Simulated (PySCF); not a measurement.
## Electronic structure of C4H10F2SSi (SMILES C[SiH2]SCCC(F)F) in real space

Input file:

```
{"job": {"kind": "nmr", "xc": "PBE0", "basis": "pcSseg-1"}, "charge": 0, "multiplicity": 1}
C      3.468913     0.914377    -0.521992
Si     2.130937    -0.319544    -0.026324
S      0.310532     0.346494    -0.969120
C     -0.844813    -0.913991    -0.310823
C     -2.272935    -0.598050    -0.724841
C     -2.759896     0.688529    -0.078889
F     -2.830200     0.552177     1.269975
F     -4.017464     0.983490    -0.488971
H      3.286073     1.889619    -0.080159
H      3.509370     1.044209    -1.599516
H      4.442565     0.573328    -0.186545
H      1.869935    -0.342600     1.412096
H      2.386178    -1.674547    -0.515165
H     -0.542197    -1.881586    -0.709033
H     -0.755774    -0.922374     0.775242
H     -2.935141    -1.410779    -0.416584
H     -2.337858    -0.475228    -1.806675
H     -2.116986     1.552794    -0.299094
```

Launched as:

```sh
OMP_NUM_THREADS=1 python probes_run.py task.json out
```

Geometry: GFN2-xTB.

Level of theory: PBE0/pcSseg-1, SCF density, gas phase, non-relativistic in PySCF 2.14.0.

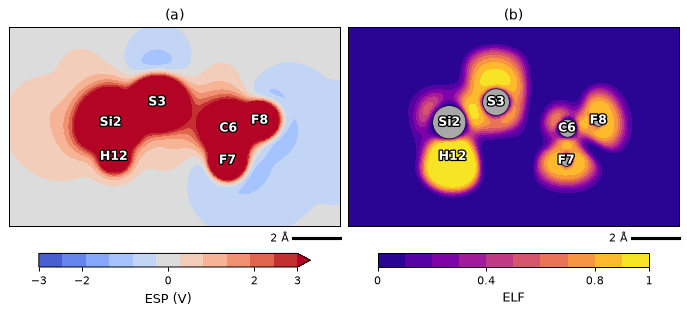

Figure 1. (a) electrostatic potential; (b) electron localisation function on the plane of atoms F7, C6 and F8. Grey discs cover the atomic cores in the ELF map.

Q: What does the map show?

A:
- Atoms in the plane: Si, S, C, F and H.
- C–F (1.36 Å): the ELF peaks at about 0.85 between the atoms, as expected for a shared but strongly polarised pair.
- Si–S (2.16 Å): the ELF peaks at about 0.95 between the atoms; localised, covalent bonding.
- Si–H (1.46 Å): the ELF climbs to about 1 towards the hydrogen, as it does in any bond to H.
- The ELF also peaks beside F7, F8 and S3, away from the bonds: lone-pair regions.
- In this plane, outside the dense part of the molecule, the potential is most negative (−1.1 V) near F8.

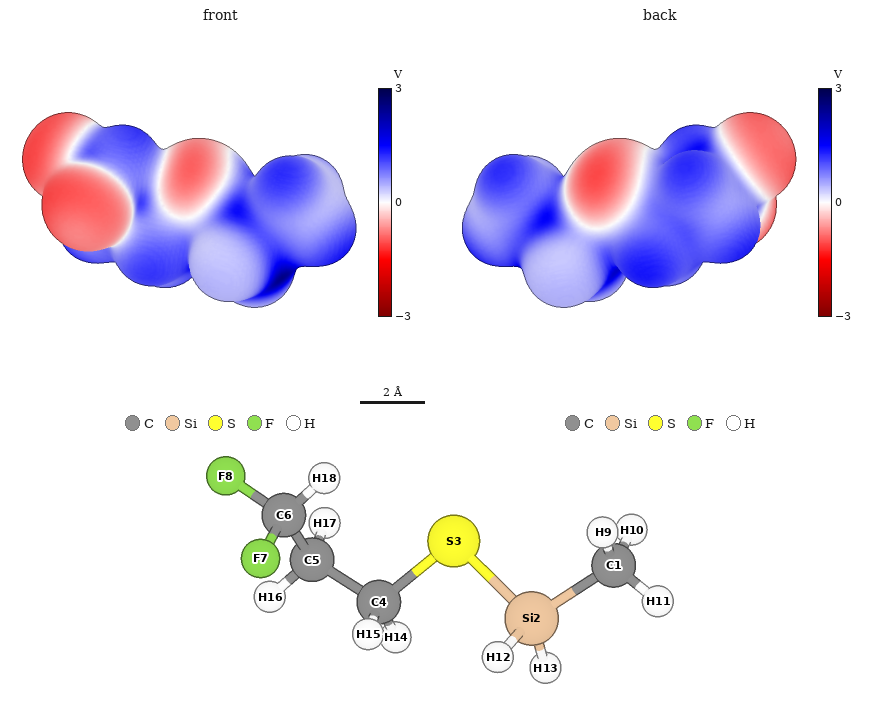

Figure 2. The molecular electrostatic potential painted on the density surface at 0.004 e/bohr³, seen from the front and from behind; the colour scale runs from red (negative) to blue (positive). The bare structure is drawn below in the same view.

Q: Describe the electrostatic potential map.

A: The most negative region (about −1.1 V) lies over S3, F7 and F8, the most positive (about +2.2 V) over Si2.

The PBE0/pcSseg-1 NMR shielding run behind this (18 atoms in its input) took 44 s on one thread of Arm Neoverse V1, with a peak memory of 0.86 GiB. The host was shared with other jobs.
